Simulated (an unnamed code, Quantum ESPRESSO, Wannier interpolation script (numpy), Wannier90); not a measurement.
# free-standing triangular Fe monolayer, spacing 2.394 A: anisotropy of the anomalous Hall effect

Aim: see how the Hall vector of free-standing triangular Fe monolayer, spacing 2.394 A follows the direction of the moments.

Calculated with the unnamed code; PBE, plane waves, spinors with spin–orbit coupling; Wannier interpolation.

### 1. Set-up

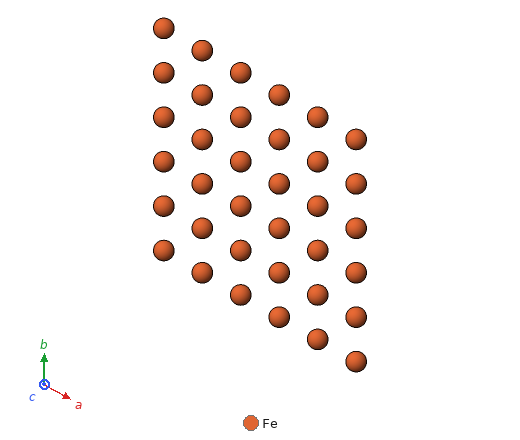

The starting structure, seen from above (iron orange). 5×5×1 cells are drawn. Some periodic images of atoms are drawn too.

The cell holds 1 atom: 1 Fe. Its edges and angles: a = 2.394 Å, b = 2.394 Å, c = 14.000 Å, α = 90.0°, β = 90.0°, γ = 120.0°. model lattice. Vacuum lies along c.

 

### 2. The state with spin–orbit coupling, the unnamed code

Anomalous and spin Hall currents need spin–orbit coupling here, so the states are spinors from the start. The run fixes the density and the energy scale for the windows of the Wannier step. With the coupling on, the direction of the moments lowers the symmetry and decides which components may be finite. A path through the zone is solved too, as a test for the model.

Starting order: parallel moments, majority spin along (0.00, 0.00, 1.00).

Contents of input.yaml:

```yaml
crystal:
  lattice:
    - [2.394, 0.0, 0.0]
    - [-1.197, 2.073265, 0.0]
    - [0.0, 0.0, 14.0]
  atoms:
    - { symbol: Fe, position: [0.0, 0.0, 0.5], spin: 2.8, spin_axis: [0.0, 0.0, 1.0] }
kpoints:
  mp_grid: { grid: [10, 10, 1] }
  band_path:
    path:
      - [0.0, 0.0, 0.0]
      - [0.4999999834, 2.21e-08, 0.0]
      - [0.3333333223, 0.3333333665, 0.0]
      - [0.0, 0.0, 0.0]
    npoints: 15
scf:
  occupations: { method: fermi_dirac, width: 0.05 }
  n_extra_bands: 12
  max_iter: 120
hamiltonian:
  xc: pbe
  pseudopotentials: { kind: nc_fr }
magnetization:
  noncollinear: true
  spin_orbit: true
basis:
  ecutwfc: 980.0
output:
  write_bands: true
  eigenvalues: true
checkpoint:
  write: ck
```

Run with:

```
$ dft run input.yaml --threads 2 --pin off --max-ram 6144MiB --backend cpu --events-out ev --progress --plain --runs-dir out
```

Numbers of over 12 decimals in the logs are rounded to 6 here.

Output:

```text
Warning: basis.ecutwfc = 980 eV is below the records' recommended 1224.512381 eV, and the density's cutoff is lower with it unless basis.ecutrho_ratio is high enough to keep the records' density cutoff: compare with a run at a higher cutoff
scf.n_extra_bands = 12 over 16 filled bands (N_el = 16.0): the run solves 28 bands
Engine: dft, aarch64-unknown-linux-gnu
Pseudopotentials: kind: nc_fr
[...]
k-point 0: bands = [... 12 lower, -2.9879, -1.8342, -1.7568, -1.3322, -0.8905, -0.7284, -0.6265, -0.6172, ... 8 higher]
  k-point 1: bands = [... 12 lower, -2.8391, -2.4368, -1.8354, -1.1673, -0.8788, -0.8137, -0.4446, -0.0458, ... 8 higher]
  k-point 2: bands = [... 12 lower, -3.2300, -2.2859, -1.9448, -1.3236, -1.2492, -0.6482, 0.1774, 1.0306, ... 8 higher]
  k-point 13: bands = [... 12 lower, -2.6411, -1.9584, -1.3835, -1.3650, -0.6430, 0.8237, 5.2136, 6.2807, ... 8 higher]
[key lines of the parts left out:]
SCF converged after 14 iterations
Magnetization: |M| = 2.6118 μB,  M = (-0.0000, +0.0000, +2.6118) μB
Free energy (F): -3408.532828 eV
Fermi energy:    -0.894539 eV
```

Run time: 34 s. Hardware: 2 threads of Arm Neoverse V1, shared host; peak memory 0.6 GiB.

This step gave:

```yaml
fermi_energy: -0.8945 eV
magnetization: 2.612 μB
```

The run ends ferromagnetic, in the typed pattern.

The cutoff lies under the one recommended for these potentials, to save time; total energies need not be converged at it.

### 3. Overlaps and projections

The dense sums are done on a tight-binding model made from this coarse mesh. The frozen window covers the Fermi energy, where the model has to be best; the outer window reaches high to give the trial orbitals states to project on.

Trial orbitals: Fe 4s, Fe 4p and Fe 3d (18 spinor functions). The windows are counted from the Fermi energy of the run before: outer to 38.0 eV above it, frozen to 3.0 eV.

input.yaml, the sections that differ from step 2:

```yaml
kpoints:
  mp_grid: { grid: [10, 10, 1] }
checkpoint:
  read: ck
  post_process_only: true
output:
  wannier:
    kmesh: [7, 7, 1]
    projections:
      - { species: Fe, l: s, shell: 4 }
      - { species: Fe, l: p, shell: 4 }
      - { species: Fe, l: d, shell: 3 }
    seedname: w
    disentanglement: { window: [-7.21, 37.11], frozen_window: [-7.21, 2.11] }
# crystal, scf, hamiltonian, magnetization, basis: as in step 2
```

Output:

```text
[...]
Fe: the file doesn't list 4p, so it is added from the neutral free atom
[...]
Crystal: 1 atoms, lattice volume = 69.488 Å³
Basis set: ecut = 980 eV, 4775 PW (Γ)
Bands: 28, of which v1, the nominal top of the filled ones, is band 16 counted from 1 (15 counted from 0)
Symmetry: 12 space group operations + 12 with time reversal
[...]
k-points: 14 of 100 (time reversal used)
[...]
--- Band table (eV; the first three rows and the last of 14) ---
  k-point 0: bands = [... 12 lower, -2.9879, -1.8342, -1.7568, -1.3322, -0.8905, -0.7284, -0.6265, -0.6172, ... 8 higher]
  k-point 1: bands = [... 12 lower, -2.8391, -2.4368, -1.8354, -1.1673, -0.8788, -0.8137, -0.4446, -0.0458, ... 8 higher]
  k-point 2: bands = [... 12 lower, -3.2300, -2.2859, -1.9448, -1.3236, -1.2492, -0.6482, 0.1774, 1.0306, ... 8 higher]
  k-point 13: bands = [... 12 lower, -2.6411, -1.9584, -1.3835, -1.3650, -0.6430, 0.8237, 5.2136, 6.2807, ... 8 higher]
[key lines of the parts left out:]
Magnetization: |M| = 2.6118 μB,  M = (+0.0000, +0.0000, +2.6118) μB
Free energy (F): -3408.532828 eV
Fermi energy:    -0.894539 eV
```

Run time: 2.1 min. Hardware: 2 threads; peak memory 1.2 GiB.

The run wrote the overlaps, projections and energies for the next step.

### 4. Interpolation on dense meshes

The Berry curvature peaks sharply where spin–orbit coupling splits states near the Fermi energy, so the sum is repeated on finer meshes, and a temperature smooths the occupation step.

A script picks the subspace from the projections, lowers the spread by a short descent, and takes spin and orbital operators from the orthonormalised projections. Pairs of states closer than 0.02 eV are damped in the spin and orbital sums (the key broadening serves the optics alone). Meshes are rounded to multiples of the Wannier mesh, and the results are averaged over the point group, which imposes its zeros and equalities. The tops of the windows are set anew from the energies on the Wannier mesh. The cell holds 14.0 Å along the normal, vacuum included. Logs give S/cm of that cell; tables and results give the sheet's conductance, and components with a current or field along the normal have no meaning. The axis is that of the majority spin, which the programs print as a positive magnetization.

Contents of berry.in:

```
seed = w
model = projections
fermi_energy = -0.89454
temperature = 300
threads = 2
electrons = 8
moments = -0.000 0.000 2.530
meshes = 77 77 1  168 168 1  252 252 1
reduce_mesh = true
outer_window = -7.21 35.85
frozen_window = -7.21 2.11
subspace_iterations = 15
spread_steps = 150
start = atomic
broadening = 0.1
plane = -0.5 -0.5 -0.0  1 0 0  0 1 0
plane_points = 61
node_window = 0.2
node_mesh = 14
tight_binding_limit = true
bands_file = bands.tsv
path = 0 0 0  0.49999998 2.21e-08 0  0.33333332 0.33333337 0  0 0 0
check_window = 1.5
```

Run with:

```
$ python berry.py berry.in
```

Output:

```text
Wannier interpolation of Berry-phase quantities

 bands 94, functions 18, k-points 49 (7 7 1), neighbours 8
 states in the outer window: 60 to 85; frozen: 10 to 14
 subspace: Omega_I = 13.0441 A^2 after 15 iterations; least singular value of the projections 1.29e-11; spread descent 150 steps; share on the trial orbitals 0.9508
 total spread 21.1695 A^2
   n      centre (A)                     spread (A^2)
   1    0.0000    0.0000    7.0000     1.6952
   2    0.4825   -0.5885    7.0000     1.9003
   3    0.0000    0.0000    7.0000     2.1340
   4    0.0000    0.0000    7.0000     2.2749
   5    0.0000    0.0000    7.0000     2.1164
   6   -0.8407    0.0027    7.0000     1.8585
[...]
sums are averaged over 24 operations of the point group (12 with time reversal)
 Fermi level of the model for 8 electrons at 300 K: -0.8649 eV (+30 meV from the typed one)

 bands on the path within 1.5 eV of the Fermi level: miss against the run's own, r.m.s. 43.8 meV, largest 217 meV (455 levels)
 model ready after 5 s

 anomalous Hall conductivity at the Fermi level (S/cm)
   mesh            T = 0: yz          zx          xy    |  T: yz          zx          xy       seconds   points summed
   77   77    1          0.0         0.0      -208.3  |         0.0         0.0      -222.3       2.0      5929
  168  168    1          0.0         0.0      -156.6  |         0.0         0.0      -205.8       1.0      2989
  252  252    1          0.0         0.0      -169.7  |         0.0         0.0      -204.0       1.9      6223
 mesh 77 77 1: spin Hall z:xy x:yz y:zx      -7.7      -4.4       0.9; orbital     331.0    -267.1      20.1; Nernst   0.000   0.000  -0.233
 mesh 168 168 1: spin Hall z:xy x:yz y:zx       1.1      -4.5       1.9; orbital     395.3    -269.8      17.5; Nernst   0.000   0.000  -0.422
 mesh 252 252 1: spin Hall z:xy x:yz y:zx       0.8      -4.5       1.8; orbital     395.6    -269.5      17.3; Nernst   0.000   0.000  -0.440
 without the off-diagonal position elements, mesh 168 168 1, at T:         0.0         0.0      -210.0
 largest part removed by the averaging on the shifted mesh 77 77 1 (noise of model and mesh): ahc 0, shc 1, ohc 46

 at the Fermi level, T = 300 K: states below 8.000, density of states 1.431 /eV a cell
 anomalous Nernst conductivity yz zx xy (A/(m K)):     0.000     0.000    -0.440
 plasma energies xx yy zz (eV):    4.496    4.496    0.000
 spin moment of the model (muB):    0.000    0.000    2.677
 orbital moment about the atoms (muB):   0.0000   0.0000   0.0653
 spin Hall conductivity ((hbar/e) S/cm); rows current, columns field
   x         0.0        0.0        0.0
             0.0        0.0       -4.5
             0.0       -1.8        0.0
   y         0.0        0.0        4.5
             0.0        0.0        0.0
             1.8        0.0        0.0
   z         0.0        0.8        0.0
            -0.8        0.0        0.0
             0.0        0.0        0.0
 orbital (atom-centred) Hall conductivity ((hbar/e) S/cm); rows current, columns field
   x         0.0        0.0        0.0
             0.0        0.0     -269.5
             0.0      -17.3        0.0
   y         0.0        0.0      269.5
             0.0        0.0        0.0
            17.3        0.0        0.0
   z         0.0      395.6        0.0
          -395.6        0.0        0.0
             0.0        0.0        0.0
[...]
curvature map on 61 x 61 points: largest |Omega| x y z (A^2)        0.0        0.0      150.3

 touching points of neighbouring bands within 0.2 eV: 5 found (0 s; the search isn't exhaustive)
    k (fractional)              lower band  E-EF (eV)  Chern number
  -0.1302   0.0953   0.0000        9       0.025 line or unresolved
   0.3582  -0.0633   0.0000        8       0.002 line or unresolved
   0.0335  -0.0714   0.0000       10       0.200 line or unresolved
   0.0550   0.1077   0.0000        9      -0.115 line or unresolved
   0.0111  -0.1422   0.0000        9      -0.085 line or unresolved

 done after 12 s
```

The job ended after 13 s (2 threads; peak memory 0.31 GiB; 18 s of CPU time).

Counting electrons on the dense mesh moves the Fermi energy by +30 meV from the typed one; the mesh and smearing of the self-consistent run and the miss of the model all enter. All sums of the script use the moved value.

The model follows the run's bands within 1.5 eV of the Fermi energy to 44 meV r.m.s. and 217 meV at worst, inside the 50 and 400 meV that were set as limits.

On the meshes from coarse to fine the Hall conductance at 300 K reads -0.803, -0.744 and -0.737 e²/h. The last step changes it by under 1 %, so at the Fermi energy the sum has settled for this model.

On the meshes from coarse to fine the spin Hall component z:xy at 300 K reads -0.028, 0.004 and 0.003 (hbar/e) e²/h. The value is small, and the last step changes it by about 0.001.

T = 300 K, mesh [252, 252, 1]. The anomalous Hall conductivity, xy by shift of the Fermi energy, zero at the neutral filling:

| shift of the Fermi energy (eV) | anomalous Hall conductivity, xy (e²/h) |
| --- | --- |
| -1.50 | -0.334 |
| -1.25 | -1.81 |
| -1.00 | -0.881 |
| -0.75 | 0.085 |
| -0.50 | -0.386 |
| -0.25 | -1.76 |
| 0.00 | -0.737 |
| 0.25 | 0.152 |
| 0.50 | -0.305 |
| 0.75 | -0.172 |
| 1.00 | -0.102 |
| 1.25 | -0.494 |
| 1.50 | -1.24 |

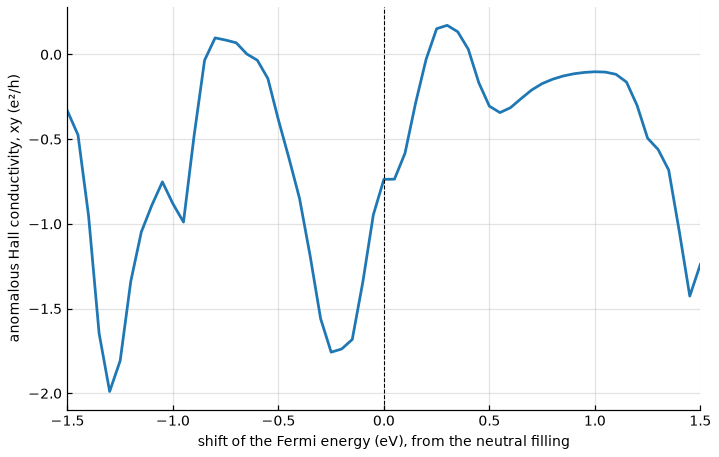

Anomalous Hall conductivity, xy, plotted against shift of the Fermi energy.

T = 300 K, mesh [252, 252, 1]. Table of spin Hall conductivity, z:xy by shift of the Fermi energy, zero at the neutral filling:

| shift of the Fermi energy (eV) | spin Hall conductivity, z:xy ((hbar/e) e²/h) |
| --- | --- |
| -1.50 | -0.063 |
| -1.25 | -0.68 |
| -1.00 | 0.291 |
| -0.75 | 0.481 |
| -0.50 | 0.209 |
| -0.25 | 0.434 |
| 0.00 | 0.00300 |
| 0.25 | 0.245 |
| 0.50 | -0.009 |
| 0.75 | 0.001 |
| 1.00 | 0.013 |
| 1.25 | -0.044 |
| 1.50 | -0.564 |

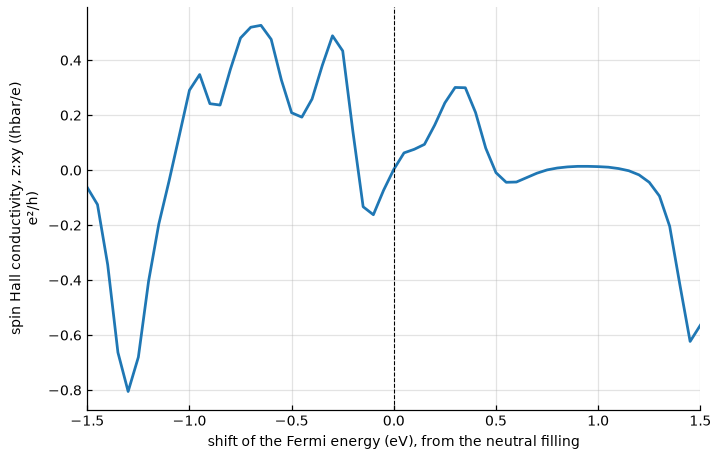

Spin Hall conductivity, z:xy, plotted against shift of the Fermi energy.

### 5. The state with spin–orbit coupling, the unnamed code

The moments are set along another axis, and the chain is run anew.

Starting order: parallel moments, majority spin along (1.00, 0.00, 0.00).

input.yaml, the sections that differ from step 3:

```yaml
crystal:
  lattice:
    - [2.394, 0.0, 0.0]
    - [-1.197, 2.073265, 0.0]
    - [0.0, 0.0, 14.0]
  atoms:
    - { symbol: Fe, position: [0.0, 0.0, 0.5], spin: 2.8, spin_axis: [1.0, 0.0, 0.0] }
kpoints:
  mp_grid: { grid: [10, 10, 1] }
  band_path:
    path:
      - [0.0, 0.0, 0.0]
      - [0.4999999834, 2.21e-08, 0.0]
      - [0.3333333223, 0.3333333665, 0.0]
      - [0.0, 0.0, 0.0]
    npoints: 15
output:
  write_bands: true
  eigenvalues: true
checkpoint:
  write: ck
# scf, hamiltonian, magnetization, basis: as in step 3
```

Run with:

```
$ dft run input.yaml --threads 2 --pin off --max-ram 6144MiB --backend cpu --events-out ev --progress --plain --runs-dir out
```

Output:

```text
[...]
Crystal: 1 atoms, lattice volume = 69.488 Å³
Basis set: ecut = 980 eV, 4775 PW (Γ)
Bands: 28, of which v1, the nominal top of the filled ones, is band 16 counted from 1 (15 counted from 0)
Symmetry: 4 space group operations + 4 with time reversal
[...]
k-points: 31 of 100
Projection manifold: j_resolved (fully-relativistic pseudo-atomic orbitals)
[...]
k-point 0: bands = [... 12 lower, -3.0577, -1.7984, -1.7900, -1.3388, -0.8906, -0.6710, -0.6710, -0.6283, ... 8 higher]
  k-point 1: bands = [... 12 lower, -2.8588, -2.4336, -1.8395, -1.1695, -0.8719, -0.8105, -0.4502, -0.0476, ... 8 higher]
  k-point 2: bands = [... 12 lower, -3.2221, -2.3024, -1.9462, -1.3185, -1.2493, -0.6471, 0.1765, 1.0315, ... 8 higher]
  k-point 30: bands = [... 12 lower, -2.5412, -2.4070, -1.7215, -1.1677, 0.0152, 0.6539, 2.3282, 3.7983, ... 8 higher]
[key lines of the parts left out:]
SCF converged after 14 iterations
Magnetization: |M| = 2.6167 μB,  M = (+2.6167, +0.0000, -0.0000) μB
Free energy (F): -3408.531911 eV
Fermi energy:    -0.894570 eV
```

Elapsed: 53 s, on 2 threads; peak memory 0.7 GiB; 1.7 min of CPU time.

This step gave:

* Fermi energy: -0.8946 eV
* magnetization: 2.617 μB

The run ends ferromagnetic, in the typed pattern.

(Continued in part 2 of 2.)

[Logs and program files are shortened in this print: banners, set-up blocks, solver, clock and traceback lines can be left out without a mark of their own.]

[Logs are printed without paths, hosts, clocks, repeated set-up lines and the standing remarks that a program may print on its own settings, such as how far it seeks lower states.]

[Hosts, paths, dates, database ids (printed as entryN), source tags and the programs' standing remarks are cut or masked in the printed files.]

[Where a cell is said to come from a database of computed structures, the database is the Materials Project.]

[Lattice constants of own cells that a recipe calls measured were typed without a cited source.]

[This study's Quantum ESPRESSO runs used version 7.5.]
